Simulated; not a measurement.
## The In2Se2 monolayer under a gate

Wanted: Fermi level and gate voltage of the In2Se2 monolayer as it is charged.

Program: an electronic-structure code. Level of theory: plane-wave DFT, PBE-D3(BJ), built-in PAW (set soft_1); PAW set soft_1, in the first sound run; inputs show where later runs differ. Results are calculated unless marked as measured.

## 1. Set-up

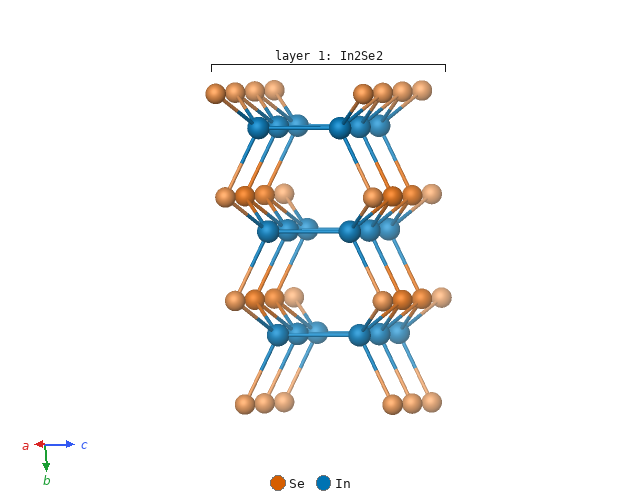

Start, viewed from the side, with the c axis across the page; selenium orange, indium blue. 2×2×1 cells are drawn. Some periodic images of atoms are drawn too.

The cell holds 4 atoms: 2 Se and 2 In. Cell: a = 4.134 Å, b = 4.134 Å, c = 41.243 Å, α = 90.0°, β = 90.0°, γ = 120.0°. Vacuum lies along c.

## 2. Relaxing the slab

The starting cell is a guess, so the in-plane lattice and the atoms are relaxed first, with the slab cut off from its images along the normal.

Input file input.yaml:

```yaml
crystal:
  lattice:
    - [4.134, 0.0, 0.0]
    - [-2.067, 3.5801490192, 0.0]
    - [0.0, 0.0, 41.2429094638]
  atoms:
    - { symbol: Se, position: [0.3333333333, 0.6666666667, 0.4376509862] }
    - { symbol: In, position: [0.0, 0.0, 0.4655698393] }
    - { symbol: In, position: [0.0, 0.0, 0.5344301607] }
    - { symbol: Se, position: [0.3333333333, 0.6666666667, 0.5623490138] }
  periodic: [true, true, false]
kpoints:
  mp_grid: { grid: [12, 12, 1] }
hamiltonian:
  xc: pbe
  dispersion: d3bj
  pseudopotentials: { kind: paw, paw: { folder: soft_1 } }
scf:
  occupations: { method: fermi_dirac, width: 0.05 }
  convergence: { dr2_threshold: 1.0e-09 }
relax:
  f_tol: 0.004
  max_steps: 90
  cell: {}
output:
  write_potential: true
  write_density: true
  volumetric_format: npy
```

On the command line:

```bash
> dft run input.yaml --threads 4 --pin off --max-ram 16384MiB --backend cpu --events-out ev --progress --plain --runs-dir out
```

Numbers of over 12 decimals in the logs are rounded to 6 here.

The program printed:

```text
Warning: relax.cell: scf.convergence.dr2_threshold = 1e-9 eV is looser than the 1.74438096847e-10 eV advised for a relaxation that steers and ends on the stress (1e-10 eV for each atom of the cell: 4, times the square of relax.cell.stress_2d_tol = 0.05 N/m over 15.1 Å (the atoms' height at the walk's start and 5 Å past either face), 3.302e-2 GPa, over a crystal's default 0.05). What an SCF threshold leaves in a stress goes as its square root, and in the free energy as the threshold itself, and one threshold admits the most on a small cell: [figures from the program's tests cut] Set scf.convergence.dr2_threshold to 1.74438096847e-10 eV or tighter. [rest of the remark cut]
Engine: dft, x86_64-unknown-linux-gnu
Pseudopotentials: kind: paw
Pseudopotential: Se, paw, valence charge 16, recommended cutoff 420 eV (normal), soft_1/Se.paw
Pseudopotential: In, paw, valence charge 13, recommended cutoff 420 eV (normal), soft_1/In.paw
Functional definition: PBE
  parameter kappa = 0.804
  parameter beta = 0.066725
  exchange = pbe_x(kappa = kappa, mu = beta*pi^2/3)
  correlation = pbe_c(beta = beta)
Crystal: 4 atoms, lattice volume = 610.409 Å³
Basis set: ecut = 420 eV, 11765 PW (Γ), exchange–correlation on 60×60×576 points (8 copies of the dense FFT grid, shifted against one another)
Bands: 35, of which v1, the nominal top of the filled ones, is band 29 counted from 1 (28 counted from 0)
Symmetry: 12 space group operations
Space group: P-6m2 (ITA 187), of the structure as read, at distance tolerance 8.5e-5 Å
k-points: 19 of 144 (time reversal used)
Non-local potential: Se, projectors of the file, l = 0: 2, l = 1: 2, l = 2: 3, l = 3: 1
Non-local potential: In, projectors of the file, l = 0: 2, l = 1: 2, l = 2: 2, l = 3: 1
PAW form: soft (Blöchl's): semilocal exchange-correlation on the pseudo side does not see the compensation charge
PAW one-centre angular grid: Se, 590 points (default); XC on 64 Gauss nodes
PAW one-centre angular grid: In, 590 points (default); XC on 64 Gauss nodes
Initial density: superposition of atomic densities (neutral atoms: chi_scale 0, normalization atom)
Initial wavefunctions: pseudopotential atomic-orbital guess
Functional: x = pbe(κ = 0.804, μ = 0.219515), c = pbe(β = 0.066725)
SCF iter   1: F=—  HF=-22137.361351 eV  |F-HF|=—  |Δ(HF+E_count)|=         —  Δρ=1.30e-2  dr2=1.90e0  ethr=3.10e-3  ⟨swp⟩=14.1  Hψ=3978  notcnv=0
preconditioner: auto → Resta (q_TF=auto, 1.843 Å⁻¹)  ε∞=1.5  [insulator: Δε(μ)=1.140 eV  Ē_g=13.556 eV  σ=0.050 eV  W_gap=1.00  n_scr=66 (ndim 8)  ℏωp=9.3 eV  f_vac=0.780  D(μ)=0.00/eV (n_scr^D=0)  ε∞_Penn≈1.5  vacuum switching on, ρ_ref=1.3e-2 e/Å³]
SCF iter   2: F=—  HF=-22136.953637 eV  |F-HF|=—  |Δ(HF+E_count)|=   4.08e-1  Δρ=6.42e-3  dr2=5.17e-1  ethr=3.10e-3  ⟨swp⟩=4.1  Hψ=1323  notcnv=0  defer=19
SCF iter   3: F=—  HF=-22136.900209 eV  |F-HF|=—  |Δ(HF+E_count)|=   5.34e-2  Δρ=3.73e-3  dr2=1.43e-1  ethr=8.92e-4  ⟨swp⟩=4.1  Hψ=1334  notcnv=0  defer=19
SCF iter   4: F=—  HF=-22136.886213 eV  |F-HF|=—  |Δ(HF+E_count)|=   1.40e-2  Δρ=1.59e-3  dr2=1.76e-2  ethr=2.46e-4  ⟨swp⟩=3.1  Hψ=1129  notcnv=0  defer=19
SCF iter   5: F=—  HF=-22136.885828 eV  |F-HF|=—  |Δ(HF+E_count)|=   3.85e-4  Δρ=3.85e-4  dr2=9.33e-4  ethr=3.03e-5  ⟨swp⟩=2.7  Hψ=1044  notcnv=0  defer=19
SCF iter   6: F=—  HF=-22136.886030 eV  |F-HF|=—  |Δ(HF+E_count)|=   2.03e-4  Δρ=9.43e-5  dr2=4.03e-5  ethr=1.61e-6  ⟨swp⟩=3.3  Hψ=1400  notcnv=0  defer=19
SCF iter   7: F=—  HF=-22136.886085 eV  |F-HF|=—  |Δ(HF+E_count)|=   5.41e-5  Δρ=2.72e-5  dr2=3.69e-6  ethr=6.95e-8  ⟨swp⟩=3.2  Hψ=1151  notcnv=0  defer=19
SCF iter   8: F=—  HF=-22136.886156 eV  |F-HF|=—  |Δ(HF+E_count)|=   7.17e-5  Δρ=3.59e-6  dr2=8.97e-8  ethr=6.35e-9  ⟨swp⟩=3.4  Hψ=1387  notcnv=0  defer=19
SCF iter   9: F=—  HF=-22136.886156 eV  |F-HF|=—  |Δ(HF+E_count)|=   9.21e-8  Δρ=1.96e-6  dr2=2.56e-8  ethr=1.55e-10  ⟨swp⟩=2.7  Hψ=1441  notcnv=0  defer=19
SCF iter  10: F=-22136.886156 eV  HF=-22136.886156 eV  |F-HF|=2.58e-10  |Δ(HF+E_count)|=   6.25e-9  Δρ=3.80e-7  dr2=7.15e-10  ethr=1.72e-12  ⟨swp⟩=9.4  Hψ=5344  notcnv=0
SCF 1 converged in 10 iterations: F = -22136.886156 eV  dr2 = 7.15e-10
  greatest PAW one-centre occupation: 1.000 electrons in one spin orbital (limit 2), on the Se atom at site 0 (counted from 0), in its partial waves of l = 2
relax step   1: F+E_penalty+E_count = -22136.88615636 eV  Δ(F+E_penalty+E_count) = +0.000e0 eV  max|allowed force component| = 6.325e-1 eV/Å  Δτ_max = 0.0000 Å  P = -0.249 N/m  Ω = 610.409 Å³  fix = [c, alpha, beta]  reactions: c +0.000 N/m  (10 SCF iters, accepted)
Crystal: 4 atoms, lattice volume = 587.904 Å³
Basis set: ecut = 420 eV, 11489 PW (Γ), exchange–correlation on 60×60×576 points (8 copies of the dense FFT grid, shifted against one another)
Initial density: handed on by an earlier stage of this run
Initial wavefunctions: those handed on with the density
iter 1 solved again at ethr=2.42e-4 eV; its pass at ethr=3.10e-3 eV (dr2=1.40e-1 eV) is discarded
SCF iter   1: F=—  HF=-22136.853607 eV  |F-HF|=—  |Δ(HF+E_count)|=         —  Δρ=3.39e-3  dr2=1.40e-1  ethr=2.42e-4  ⟨swp⟩=2.2  Hψ=4407  notcnv=0
preconditioner: auto → Resta (q_TF=auto, 1.855 Å⁻¹)  ε∞=1.5  [insulator: Δε(μ)=1.785 eV  Ē_g=13.620 eV  σ=0.050 eV  W_gap=1.00  n_scr=66 (ndim 8)  ℏωp=9.4 eV  f_vac=0.777  D(μ)=0.00/eV (n_scr^D=0)  ε∞_Penn≈1.5  vacuum switching on, ρ_ref=1.3e-2 e/Å³]
SCF iter   2: F=—  HF=-22136.832552 eV  |F-HF|=—  |Δ(HF+E_count)|=   2.11e-2  Δρ=2.12e-3  dr2=8.03e-2  ethr=2.42e-4  ⟨swp⟩=4.3  Hψ=1155  notcnv=0
SCF iter   3: F=—  HF=-22136.820176 eV  |F-HF|=—  |Δ(HF+E_count)|=   1.24e-2  Δρ=1.11e-3  dr2=1.27e-2  ethr=1.39e-4  ⟨swp⟩=3.5  Hψ=1205  notcnv=0  defer=20
SCF iter   4: F=—  HF=-22136.818515 eV  |F-HF|=—  |Δ(HF+E_count)|=   1.66e-3  Δρ=3.66e-4  dr2=1.29e-3  ethr=2.19e-5  ⟨swp⟩=2.7  Hψ=1134  notcnv=0  defer=20
SCF iter   5: F=—  HF=-22136.818500 eV  |F-HF|=—  |Δ(HF+E_count)|=   1.44e-5  Δρ=1.05e-4  dr2=5.07e-5  ethr=2.23e-6  ⟨swp⟩=2.8  Hψ=917  notcnv=0  defer=20
SCF iter   6: F=—  HF=-22136.818495 eV  |F-HF|=—  |Δ(HF+E_count)|=   5.31e-6  Δρ=1.56e-5  dr2=1.82e-6  ethr=8.74e-8  ⟨swp⟩=2.9  Hψ=1288  notcnv=0  defer=20
SCF iter   7: F=—  HF=-22136.818564 eV  |F-HF|=—  |Δ(HF+E_count)|=   6.86e-5  Δρ=3.46e-6  dr2=6.11e-8  ethr=3.14e-9  ⟨swp⟩=3.2  Hψ=1347  notcnv=0  defer=20
SCF iter   8: F=—  HF=-22136.818564 eV  |F-HF|=—  |Δ(HF+E_count)|=   8.50e-8  Δρ=1.09e-6  dr2=5.49e-9  ethr=1.05e-10  ⟨swp⟩=2.9  Hψ=1350  notcnv=0  defer=20
[...]
preconditioner: auto → Resta (q_TF=auto, 1.849 Å⁻¹)  ε∞=1.5  [insulator: Δε(μ)=1.377 eV  Ē_g=13.794 eV  σ=0.050 eV  W_gap=1.00  n_scr=66 (ndim 8)  ℏωp=9.4 eV  f_vac=0.783  D(μ)=0.00/eV (n_scr^D=0)  ε∞_Penn≈1.5  vacuum switching on, ρ_ref=1.4e-2 e/Å³]
SCF iter   2: F=—  HF=-22136.958101 eV  |F-HF|=—  |Δ(HF+E_count)|=   9.81e-3  Δρ=1.25e-3  dr2=2.12e-2  ethr=8.69e-5  ⟨swp⟩=3.4  Hψ=1172  notcnv=0
SCF iter   3: F=—  HF=-22136.954655 eV  |F-HF|=—  |Δ(HF+E_count)|=   3.45e-3  Δρ=5.97e-4  dr2=4.33e-3  ethr=3.66e-5  ⟨swp⟩=3.1  Hψ=1198  notcnv=0  defer=2
SCF iter   4: F=—  HF=-22136.954035 eV  |F-HF|=—  |Δ(HF+E_count)|=   6.20e-4  Δρ=2.60e-4  dr2=8.17e-4  ethr=7.47e-6  ⟨swp⟩=1.8  Hψ=841  notcnv=0  defer=2
SCF iter   5: F=—  HF=-22136.953925 eV  |F-HF|=—  |Δ(HF+E_count)|=   1.10e-4  Δρ=6.79e-5  dr2=3.54e-5  ethr=1.41e-6  ⟨swp⟩=2.5  Hψ=958  notcnv=0  defer=2
SCF iter   6: F=—  HF=-22136.953919 eV  |F-HF|=—  |Δ(HF+E_count)|=   6.15e-6  Δρ=1.15e-5  dr2=8.75e-7  ethr=6.11e-8  ⟨swp⟩=3.0  Hψ=1175  notcnv=0  defer=2
SCF iter   7: F=—  HF=-22136.953983 eV  |F-HF|=—  |Δ(HF+E_count)|=   6.46e-5  Δρ=2.30e-6  dr2=3.16e-8  ethr=1.51e-9  ⟨swp⟩=3.1  Hψ=1213  notcnv=0  defer=2
SCF iter   8: F=—  HF=-22136.953983 eV  |F-HF|=—  |Δ(HF+E_count)|=   3.20e-8  Δρ=6.88e-7  dr2=1.83e-9  ethr=5.45e-11  ⟨swp⟩=3.1  Hψ=1301  notcnv=0  defer=2
SCF iter   9: F=-22136.953983 eV  HF=-22136.953983 eV  |F-HF|=1.02e-10  |Δ(HF+E_count)|=   3.19e-9  Δρ=1.11e-7  dr2=9.56e-11  ethr=1.72e-12  ⟨swp⟩=10.2  Hψ=4587  notcnv=0
SCF 3 converged in 9 iterations: F = -22136.953983 eV  dr2 = 9.56e-11
relax step   3: F+E_penalty+E_count = -22136.95398348 eV  Δ(F+E_penalty+E_count) = -6.783e-2 eV  max|allowed force component| = 7.426e-2 eV/Å  Δτ_max = 0.0849 Å  P = -0.909 N/m  Ω = 597.971 Å³  energy of the carried Pulay correction = +2.764e-4 eV  fix = [c, alpha, beta]  reactions: c +0.000 N/m  (9 SCF iters, accepted)
[...]
relax step   4: F+E_penalty+E_count = -22136.96641005 eV  Δ(F+E_penalty+E_count) = -1.243e-2 eV  max|allowed force component| = 8.351e-2 eV/Å  Δτ_max = 0.0357 Å  P = -0.585 N/m  Ω = 585.992 Å³  energy of the carried Pulay correction = +5.517e-4 eV  fix = [c, alpha, beta]  reactions: c +0.000 N/m  (9 SCF iters, accepted)
[...]
relax step   5: F+E_penalty+E_count = -22136.96958628 eV  Δ(F+E_penalty+E_count) = -3.176e-3 eV  max|allowed force component| = 9.840e-3 eV/Å  Δτ_max = 0.0008 Å  P = -0.026 N/m  Ω = 579.298 Å³  energy of the carried Pulay correction = +7.098e-4 eV  fix = [c, alpha, beta]  reactions: c +0.000 N/m  (7 SCF iters, accepted)
[...]
relax step   6: F+E_penalty+E_count = -22136.96959824 eV  Δ(F+E_penalty+E_count) = -1.196e-5 eV  max|allowed force component| = 3.657e-4 eV/Å  Δτ_max = 0.0004 Å  P = -0.001 N/m  Ω = 579.154 Å³  energy of the carried Pulay correction = +7.132e-4 eV  fix = [c, alpha, beta]  reactions: c +0.000 N/m  (5 SCF iters, accepted)
Basis set: ecut = 420 eV, 11369 PW (Γ), exchange–correlation on 54×54×576 points (8 copies of the dense FFT grid, shifted against one another)
Initial wavefunctions: pseudopotential atomic-orbital guess (no wavefunctions were taken with the density)
iter 1 solved again at ethr=1.68e-7 eV; its pass at ethr=3.10e-3 eV (dr2=9.75e-5 eV) is discarded
SCF iter   1: F=—  HF=-22136.968865 eV  |F-HF|=—  |Δ(HF+E_count)|=         —  Δρ=2.48e-5  dr2=6.68e-7  ethr=1.68e-7  ⟨swp⟩=6.0  Hψ=6681  notcnv=0
SCF iter   2: F=—  HF=-22136.968924 eV  |F-HF|=—  |Δ(HF+E_count)|=   5.88e-5  Δρ=1.20e-5  dr2=1.80e-7  ethr=1.15e-9  ⟨swp⟩=3.1  Hψ=1482  notcnv=0
SCF iter   3: F=—  HF=-22136.968924 eV  |F-HF|=—  |Δ(HF+E_count)|=   1.59e-7  Δρ=2.73e-6  dr2=3.39e-8  ethr=3.11e-10  ⟨swp⟩=3.2  Hψ=1175  notcnv=0
SCF iter   4: F=—  HF=-22136.968924 eV  |F-HF|=—  |Δ(HF+E_count)|=   1.11e-8  Δρ=1.09e-6  dr2=4.43e-8  ethr=5.85e-11  ⟨swp⟩=3.2  Hψ=1483  notcnv=0
SCF iter   5: F=-22136.968924 eV  HF=-22136.968924 eV  |F-HF|=1.09e-10  |Δ(HF+E_count)|=   7.16e-9  Δρ=2.48e-7  dr2=1.84e-10  ethr=1.72e-12  ⟨swp⟩=14.9  Hψ=5556  notcnv=0
SCF 7 converged in 5 iterations: F = -22136.968924 eV  dr2 = 1.84e-10
relax step   7: F+E_penalty+E_count = -22136.96892376 eV  Δ(F+E_penalty+E_count) = +6.745e-4 eV  max|allowed force component| = 4.362e-4 eV/Å  Δτ_max = 0.0000 Å  P = -0.003 N/m  Ω = 579.154 Å³  fix = [c, alpha, beta]  reactions: c +0.000 N/m  stress off target by 3.25e-3 N/m on what of the cell is left free  SCF on the basis re-selected at this cell (its energy is not comparable with the rows above)  (5 SCF iters)
basis re-selected at this cell: Δ(F+E_penalty+E_count) = +6.745e-4 eV, ΔP = -0.002 N/m vs the last step (what re-selecting the basis moved, of the pressure what is left beyond the Pulay correction that the steps carried, after the strain that the cell walked since its last selection, with what the two solves' SCF thresholds leave and, on support functions, any second-order correction that the steps lacked; it is no measure of the basis error at this ecutwfc). The dense FFT grid was sized anew with the basis: this SCF ran on 27×27×288 points, the steps before it on 30×30×288, so part of this shift can come from that change (see relax.cell in the input reference). [rest of the remark cut]
SCF converged after 5 iterations
Free energy (F): -22136.968924 eV
Harris-Foulkes:  -22136.968924 eV  (|F-HF|=1.09e-10)
Internal energy: -22136.968924 eV  (E = F + TS)
E sigma→0 (E₀):  -22136.968924 eV
Entropy (-TS):   -0.000000 eV (-0.000 meV/atom)
Fermi energy:    -5.098286 eV
--- Per-component energies (eV) ---
  E_band       = -1634.716458
  E_kinetic    = 657.139645
  E_local      = -175523.579717  (includes V_loc(G=0)·N_el)
  E_nonlocal   = -54.360264
  E_hartree    = 87287.942154
  E_xc         = -455.129245
  E_vxc        = -358.159744  (∫ρ·V_xc dr)
  E_paw        = -12679.372071  (= ΣΔE_a)
  E_vpaw       = -931.639631  (= ΣTr[D̂ρ^β])
  E_aug_tail   = -0.000453  (compensation charges beyond the density's cutoff)
  E_ewald      = 78631.276858
  E_disp       = -0.885832  (pairwise vdW)
  E_smearing   = -0.000000  (= −TS)
  E_closure    = 0.000000  (closes the sum)
  Σ components = -22136.968924   (vs F -22136.968924, Δ=0.00e0)
--- Forces (eV/Å), atoms counted from 1 ---
  atom   1  Se    -0.00000000     0.00000000    -0.00043623
  atom   2  In     0.00000000    -0.00000000     0.00003301
  atom   3  In     0.00000000    -0.00000000    -0.00003301
  atom   4  Se     0.00000000     0.00000000     0.00043623
  max |Σ_I F_I| component: 3.38e-17 eV/Å
--- 2D stress c σ (N/m, compression-positive) ---
       -0.003251      -0.000000       0.000000
       -0.000000      -0.003251       0.000000
        0.000000       0.000000       0.000000
  P = ½ c Tr σ = -0.0033 N/m
--- Band table (eV; the first three rows and the last of 19) ---
  k-point 0: bands = [... 25 lower, -6.4397, -6.3663, -6.3663, -6.0640, -4.3642, -3.1462, -0.9118, -0.9118, ... 2 higher]
  k-point 1: bands = [... 25 lower, -6.7632, -6.5259, -6.4424, -6.0156, -3.9966, -2.7636, -1.3256, -0.8435, ... 2 higher]
  k-point 2: bands = [... 25 lower, -7.3865, -6.7450, -6.6374, -5.9953, -3.4509, -2.4814, -1.5775, -0.7111, ... 2 higher]
  k-point 18: bands = [... 25 lower, -8.7212, -7.7088, -7.2515, -7.0615, -3.4193, -2.8835, -1.9471, -0.9400, ... 2 higher]
  the weakly bound empty levels are not read free of the cell's end (no_gap_told)
--- Relaxed structure (6 steps of the walk, 5 accepted, 1 SCFs on fresh bases) ---
  F+E_penalty+E_count = -22136.96892376 eV   max|allowed force component| = 4.362e-4 eV/Å   (the final SCF, on the basis selected at the relaxed cell)
  cell:  # Å, volume = 579.1542 Å³
    - [4.026773, 0, 0.0]
    - [-2.013386, 3.487288, 0.0]
    - [0.0, 0.0, 41.2429094638]
  atoms:
    - { symbol: Se, position: [0.333333, 0.666667, 0.434717] }
    - { symbol: In, position: [0, -3.700743415524894e-17, 0.466122] }
    - { symbol: In, position: [0, -3.700743415524894e-17, 0.533878] }
    - { symbol: Se, position: [0.333333, 0.666667, 0.565283] }
```

Run time: 43 s. Hardware: 4 threads of Intel Xeon Platinum 8488C (Sapphire Rapids), shared host; peak memory 1.1 GiB; 2.7 min of CPU time.

Relaxation path:

```csv
step,energy less that of the first step (eV),largest force component (eV/Å),volume (Å³)
1,0.0000,0.6325,610.41
2,0.0676,1.5226,587.90
3,-0.0678,0.0743,597.97
4,-0.0803,0.0835,585.99
5,-0.0834,0.0098,579.30
6,-0.0834,0.0004,579.15
7*,-0.0828,0.0004,579.15
```

Relaxation steps marked * repeat the geometry before them on a plane-wave basis chosen anew for their cell, so energy and pressure can jump there. Relaxation step 2 was tried and not accepted.

Forces are held to the 12 operations that the run works with; a distortion that breaks them can't arise in this run.

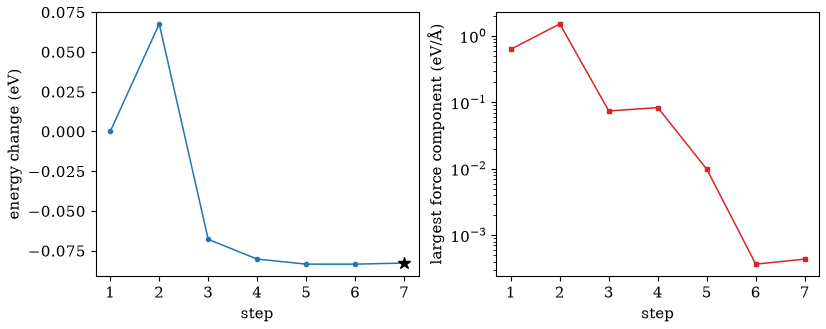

Energy and largest force along the relaxation. Stars mark steps on a basis chosen anew.

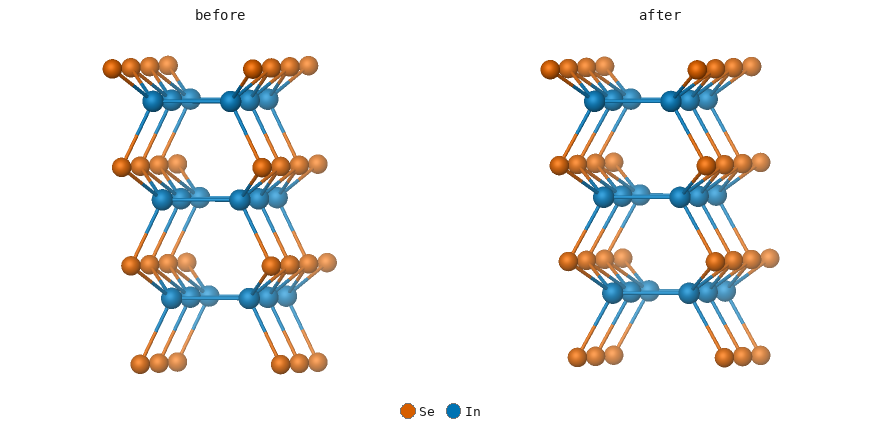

Before and after, at one scale.

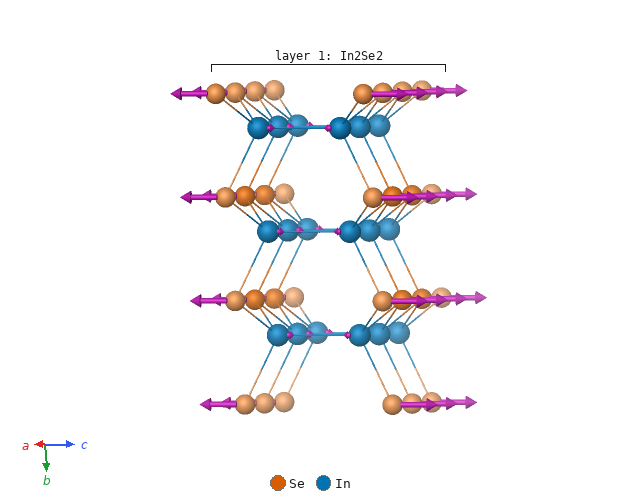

Displacements in the relaxation, exaggerated, measured against the changing cell; the longest in the cell stands for 0.12 Å. 2×2×1 cells are drawn. Some periodic images of atoms are drawn too.

| cell as run | before | after | change |
| --- | --- | --- | --- |
| a (Å) | 4.134 | 4.027 | -2.6 % |
| b (Å) | 4.134 | 4.027 | -2.6 % |

The atoms that moved most (Å, along periodic axes as changes of fractional coordinates times the final cell, across vacuum about the mean position):

| atom | dx | dy | dz | length |
| --- | --- | --- | --- | --- |
| Se1 | 0.000 | 0.000 | -0.121 | 0.121 |
| Se4 | 0.000 | 0.000 | 0.121 | 0.121 |
| In2 | 0.000 | 0.000 | 0.023 | 0.023 |
| In3 | 0.000 | 0.000 | -0.023 | 0.023 |

Final coordinates:

```xyz
4
Lattice="4.0268 0.0000 0.0000 -2.0134 3.4873 0.0000 0.0000 0.0000 41.2429" Properties=species:S:1:pos:R:3
Se    0.0000    2.3249   17.9290
In    0.0000    0.0000   19.2242
In    0.0000    0.0000   22.0187
Se    0.0000    2.3249   23.3139
```

The lattice constant a goes from 4.134 to 4.027 Å.

[end of part 1 of 3]

[Logs are printed without paths, hosts, clocks, repeated set-up lines and the standing remarks that a program may print on its own settings, such as how far it seeks lower states.]

[Hosts, paths, dates, database ids (printed as entryN), source tags and the programs' standing remarks are cut or masked in the printed files.]

[Maps of the electrostatic potential energy from the program leave out the sawtooth potential of an applied field or a dipole correction, so their vacuum need not be flat; planar profiles and work functions include it.]
